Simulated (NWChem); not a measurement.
## C3H7B: energy and gradient calculation (part 1 of 2)

System: C3H7B.
Method: HF/STO-3G, RHF (NWChem 7.3.0).

The geometry comes from this level: PBE0-D4/def2-TZVP.

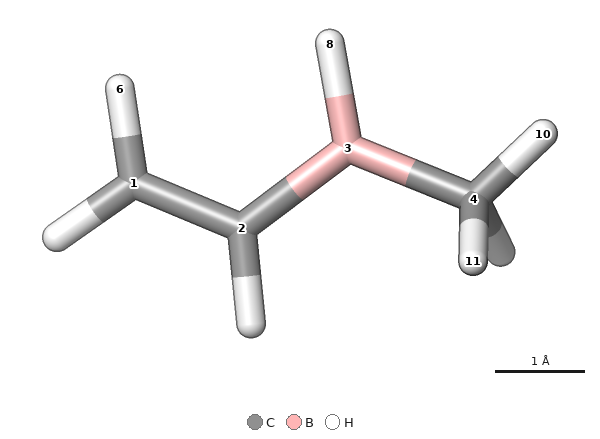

**Figure 1.** The input geometry (stick view, seen at a tilt; atoms are numbered from 1 in the order of the input). Bond lengths as drawn: B–C 1.54 to 1.56 Å, B–H 1.20 Å, C–C 1.34 Å and C–H 1.09 to 1.10 Å.

### Input file
```
start nw
memory stack 880 mb heap 220 mb global 1100 mb
geometry units angstrom noautosym nocenter noautoz
  C     -1.811200     0.396800     0.970100
  C     -0.942800    -0.124700     0.097600
  B      0.556800     0.239600     0.148600
  C      1.587000    -0.368900    -0.853000
  H     -2.871700     0.158400     0.964800
  H     -1.475800     1.092700     1.734300
  H     -1.331100    -0.818800    -0.648500
  H      0.894500     1.017600     1.001800
  H      1.279900    -0.144300    -1.882900
  H      2.618100    -0.040700    -0.722200
  H      1.561700    -1.464800    -0.790200
end
basis spherical bse
  * library STO-3G
end
scf
  thresh 1e-08
  maxiter 80
end
task scf gradient
```

Hardware: 1 thread of Intel Xeon @ 2.60GHz (Ice Lake), 24 GiB of memory available, shared host.

Launched with:
```bash
nwchem nw.nw > nw.out
```

### The program's output
```
Northwest Computational Chemistry Package (NWChem) 7.3.0
             --------------------------------------------------------

           Job information
           ---------------

    nwchem branch   = 7.3.0
    use scalapack   = T
    input           = nw.nw
    prefix          = nw.
    data base       = ./nw.db
    status          = startup
    nproc           =        1

           Memory information
           ------------------

    heap     =     28835834 doubles =      220.0 Mbytes
    stack    =    115343359 doubles =      880.0 Mbytes
    global   =    144179200 doubles =     1100.0 Mbytes (distinct from heap & stack)
    total    =    288358393 doubles =     2200.0 Mbytes
    verify   = yes
    hardfail = no

           Directory information
           ---------------------

  0 permanent = .
  0 scratch   = .

                                NWChem Input Module
                                -------------------

 Scaling coordinates for geometry "geometry" by  1.889725989
 (inverse scale =  0.529177249)

                             Geometry "geometry" -> ""
                             -------------------------

 Output coordinates in angstroms (scale by  1.889725989 to convert to a.u.)

  No.       Tag          Charge          X              Y              Z
 ---- ---------------- ---------- -------------- -------------- --------------
    1 C                    6.0000    -1.81120000     0.39680000     0.97010000
    2 C                    6.0000    -0.94280000    -0.12470000     0.09760000
    3 B                    5.0000     0.55680000     0.23960000     0.14860000
    4 C                    6.0000     1.58700000    -0.36890000    -0.85300000
    5 H                    1.0000    -2.87170000     0.15840000     0.96480000
    6 H                    1.0000    -1.47580000     1.09270000     1.73430000
    7 H                    1.0000    -1.33110000    -0.81880000    -0.64850000
    8 H                    1.0000     0.89450000     1.01760000     1.00180000
    9 H                    1.0000     1.27990000    -0.14430000    -1.88290000
   10 H                    1.0000     2.61810000    -0.04070000    -0.72220000
   11 H                    1.0000     1.56170000    -1.46480000    -0.79020000

      Atomic Mass
      -----------

      C                 12.000000
      B                 11.009310
      H                  1.007825

 Effective nuclear repulsion energy (a.u.)      98.7222577615

            Nuclear Dipole moment (a.u.)
            ----------------------------
        X                 Y               Z
 ---------------- ---------------- ----------------
    -6.6941653419     0.7885826550     3.1904243865

            XYZ format geometry
            -------------------
    11
 geometry
 C                    -1.81120000     0.39680000     0.97010000
 C                    -0.94280000    -0.12470000     0.09760000
 B                     0.55680000     0.23960000     0.14860000
 C                     1.58700000    -0.36890000    -0.85300000
 H                    -2.87170000     0.15840000     0.96480000
 H                    -1.47580000     1.09270000     1.73430000
 H                    -1.33110000    -0.81880000    -0.64850000
 H                     0.89450000     1.01760000     1.00180000
 H                     1.27990000    -0.14430000    -1.88290000
 H                     2.61810000    -0.04070000    -0.72220000
 H                     1.56170000    -1.46480000    -0.79020000

 ==============================================================================
                                internuclear distances
 ------------------------------------------------------------------------------
       center one      |      center two      | atomic units |  angstroms
 ------------------------------------------------------------------------------
    2 C                |   1 C                |     2.52640  |     1.33691
    3 B                |   2 C                |     2.91785  |     1.54406
    4 C                |   3 B                |     2.94869  |     1.56038
    5 H                |   1 C                |     2.05409  |     1.08698
    6 H                |   1 C                |     2.05344  |     1.08663
    7 H                |   2 C                |     2.06077  |     1.09051
    8 H                |   3 B                |     2.27339  |     1.20303
    9 H                |   4 C                |     2.07479  |     1.09793
   10 H                |   4 C                |     2.05971  |     1.08995
   11 H                |   4 C                |     2.07490  |     1.09799
 ------------------------------------------------------------------------------
                         number of included internuclear distances:         10
 ==============================================================================

 ==============================================================================
                                 internuclear angles
 ------------------------------------------------------------------------------
        center 1       |       center 2       |       center 3       |  degrees
 ------------------------------------------------------------------------------
    2 C                |   1 C                |   5 H                |   123.02
    2 C                |   1 C                |   6 H                |   120.55
    5 H                |   1 C                |   6 H                |   116.43
    1 C                |   2 C                |   3 B                |   121.15
    1 C                |   2 C                |   7 H                |   117.61
    3 B                |   2 C                |   7 H                |   121.24
    2 C                |   3 B                |   4 C                |   121.87
    2 C                |   3 B                |   8 H                |   116.66
    4 C                |   3 B                |   8 H                |   121.47
    3 B                |   4 C                |   9 H                |   109.74
    3 B                |   4 C                |  10 H                |   115.48
    3 B                |   4 C                |  11 H                |   109.71
    9 H                |   4 C                |  10 H                |   108.40
    9 H                |   4 C                |  11 H                |   104.56
   10 H                |   4 C                |  11 H                |   108.39
 ------------------------------------------------------------------------------
                            number of included internuclear angles:         15
 ==============================================================================

 Summary of "ao basis" -> "" (spherical)
 ------------------------------------------------------------------------------
       Tag                 Description            Shells   Functions and Types
 ---------------- ------------------------------  ------  ---------------------
 *                           STO-3G                   on all atoms

                      Basis "ao basis" -> "ao basis" (spherical)
                      -----
  [basis functions not shown]

 Summary of "ao basis" -> "ao basis" (spherical)
 ------------------------------------------------------------------------------
       Tag                 Description            Shells   Functions and Types
 ---------------- ------------------------------  ------  ---------------------
 C                           STO-3G                  3        5   2s1p
 B                           STO-3G                  3        5   2s1p
 H                           STO-3G                  1        1   1s

                                 NWChem SCF Module
                                 -----------------

  ao basis        = "ao basis"
  functions       =    27
  atoms           =    11
  closed shells   =    15
  open shells     =     0
  charge          =   0.00
  wavefunction    = RHF
  input vectors   = atomic
  output vectors  = ./nw.movecs
  use symmetry    = F
  symmetry adapt  = F

 Summary of "ao basis" -> "ao basis" (spherical)
 ------------------------------------------------------------------------------
       Tag                 Description            Shells   Functions and Types
 ---------------- ------------------------------  ------  ---------------------
 C                           STO-3G                  3        5   2s1p
 B                           STO-3G                  3        5   2s1p
 H                           STO-3G                  1        1   1s

 Forming initial guess at       0.0s

      Superposition of Atomic Density Guess
      -------------------------------------

 Sum of atomic energies:        -138.95857756

      Non-variational initial energy
      ------------------------------

 Total energy =    -139.831062
 1-e energy   =    -384.605274
 2-e energy   =     146.051954
 HOMO         =      -0.149158
 LUMO         =       0.155196

 Starting SCF solution at       0.1s

 ----------------------------------------------
         Quadratically convergent ROHF

 Convergence threshold     :          1.000E-08
 Maximum no. of iterations :           80
 Final Fock-matrix accuracy:          1.000E-10
 ----------------------------------------------

              iter       energy          gnorm     gmax       time
             ----- ------------------- --------- --------- --------
                 1     -140.5853590225  5.43D-01  1.63D-01      0.3
                 2     -140.6178719763  1.51D-01  4.78D-02      0.4
                 3     -140.6204324667  4.80D-03  2.69D-03      0.6
                 4     -140.6204382000  1.01D-05  2.69D-06      1.1
                 5     -140.6204382000  5.03D-10  1.51D-10      1.7

       Final RHF  results
       ------------------

         Total SCF energy =   -140.620438199966
      One-electron energy =   -384.920250726175
      Two-electron energy =    145.577554764735
 Nuclear repulsion energy =     98.722257761475

        Time for solution =      1.6s

             Final eigenvalues
             -----------------

              1
    1  -11.0369
    2  -10.9954
    3  -10.9858
    4   -7.3943
    5   -0.9821
    6   -0.8991
    7   -0.7402
    8   -0.6292
    9   -0.5553
   10   -0.5360
   11   -0.5043
   12   -0.4861
   13   -0.4114
   14   -0.3977
   15   -0.3287
   16    0.2110
   17    0.4050
   18    0.6063
   19    0.6741
   20    0.6844
   21    0.7077
   22    0.7258
   23    0.7617
   24    0.7751
   25    0.8522

                       ROHF Final Molecular Orbital Analysis
                       -------------------------------------

 Vector    5  Occ=2.000000D+00  E=-9.820586D-01
              MO Center= -1.3D+00,  1.4D-01,  5.3D-01, r^2= 1.4D+00
   Bfn.  Coefficient  Atom+Function         Bfn.  Coefficient  Atom+Function
  ----- ------------  ---------------      ----- ------------  ---------------
     2      0.477442   1 C  s                 7      0.451122   2 C  s
     1     -0.178361   1 C  s                 6     -0.171567   2 C  s

 Vector    6  Occ=2.000000D+00  E=-8.991142D-01
              MO Center=  1.4D+00, -3.6D-01, -8.0D-01, r^2= 1.7D+00
   Bfn.  Coefficient  Atom+Function         Bfn.  Coefficient  Atom+Function
  ----- ------------  ---------------      ----- ------------  ---------------
    17      0.608747   4 C  s                16     -0.213750   4 C  s
    25      0.181338   9 H  s                27      0.181335  11 H  s
    26      0.173999  10 H  s
```

The NWChem run behind this (11 atoms in its input) took 2.4 s (wall time) on one thread of Intel Xeon at 2.6 GHz (Ice Lake). The machine was shared with other jobs, which can slow a run.
